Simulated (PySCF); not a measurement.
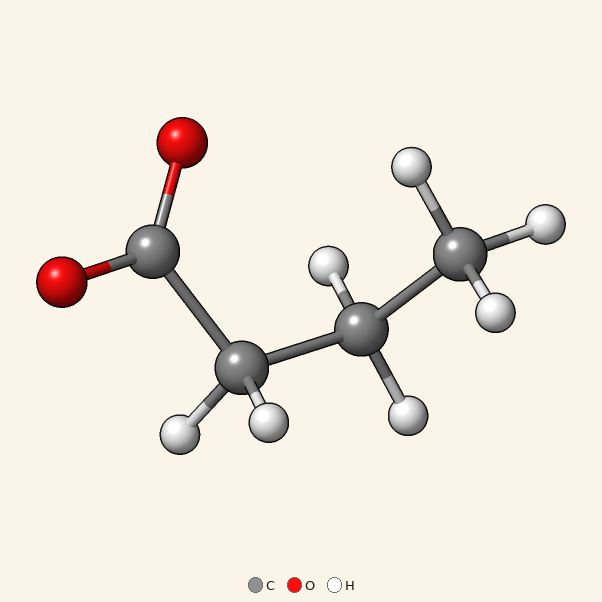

Figure drawn from computed geometries.

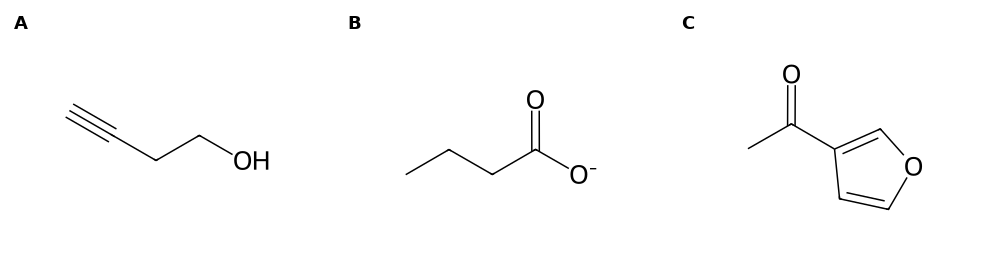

Question: Which structural formula matches the 3D model?

Answer: B, `CCCC(=O)[O-]`.

Run times: 3 timed runs behind this (inputs of 11 to 14 atoms) took 20 to 62 s of wall time each, on one thread (processor not recorded).
